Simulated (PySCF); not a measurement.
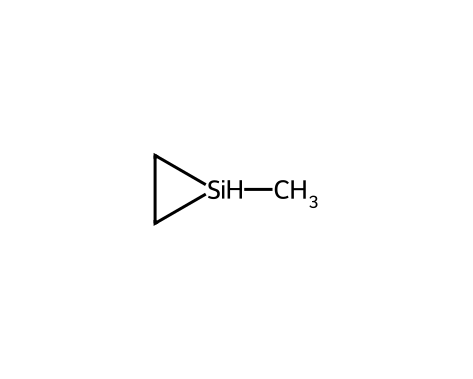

Structural formula above. The geometry was computed by an optimisation with PBE0-D3(BJ)/def2-SVP. No frequency run is at hand to confirm it as a minimum.

Describe the 3D structure.

It has 12 atoms: 3 carbon, 8 hydrogen and 1 silicon (C3H8Si). SMILES: `C[SiH]1CC1`. Independent rings (smallest set): 1 of 3 members. Among its groups: Si–H bond. Coordination, clear cases only: 1 C tetrahedral.

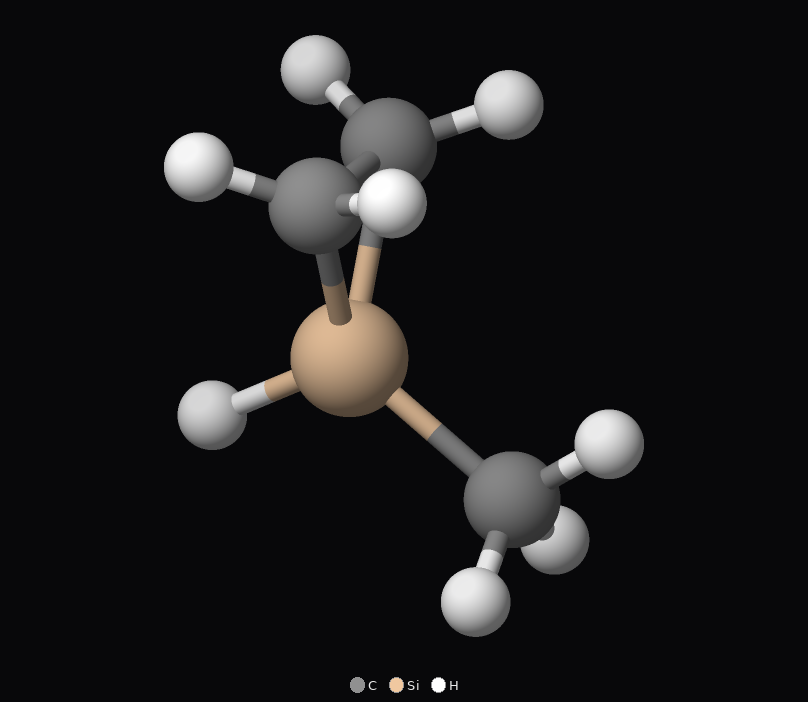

The PBE0-D3(BJ)/def2-SVP geometry optimisation behind this (12 atoms in its input) took 30 s (wall time) on one thread of Arm Neoverse V1, with a peak memory of 0.41 GiB. The host was shared, so the time is rough.
